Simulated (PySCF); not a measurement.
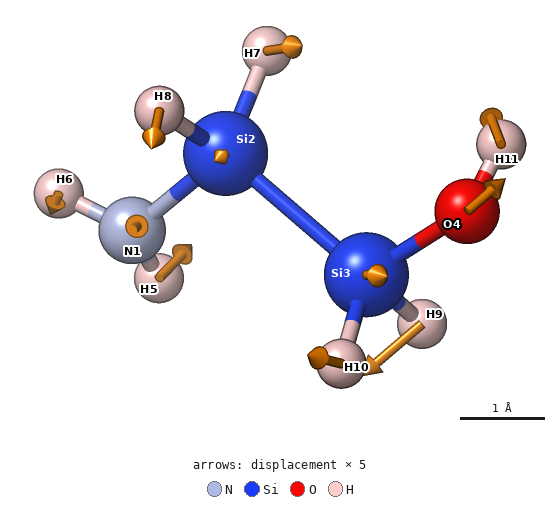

This is a relaxation of Si2NH7O. The starting structure is drawn; orange arrows show the displacements, magnified 5 times. The two geometries are superimposed by the best rigid fit.

A ball-and-stick model, seen at a tilt.

The start comes from GFN2-xTB. Its atoms were then displaced at random by about 0.01 Å.

Theory: PBE0-D3(BJ)/def2-SVP geometry optimisation, gas phase in PySCF. 

Atoms of which element are displaced furthest, and by how much?

Answer. Hydrogen: up to 0.19 Å, against 0.14 Å for oxygen.

What happened in the run?

Answer. H9 moves most after the best rigid fit: 0.19 Å. Largest moves by element: H 0.19 Å, O 0.14 Å, N 0.12 Å, Si 0.10 Å. Near-neighbour distances that change, for instance: Si2–Si3 2.285 → 2.349 Å, Si2–H8 1.454 → 1.496 Å, Si3–H9 1.468 → 1.504 Å, Si3–H10 1.457 → 1.490 Å. Bond angles that change, for instance: O4–Si3–H10 97.7° → 106.1°, O4–Si3–H9 106.0° → 111.8°, Si2–Si3–H10 117.6° → 111.8°. Over 8 geometry steps the energy falls by 0.260 eV.

The PBE0-D3(BJ)/def2-SVP geometry optimisation behind this (11 atoms in its input) took 31 s of wall time on one thread of Arm Neoverse V1, with a peak memory of 0.4 GiB. The host was shared with other jobs, which can slow a run.
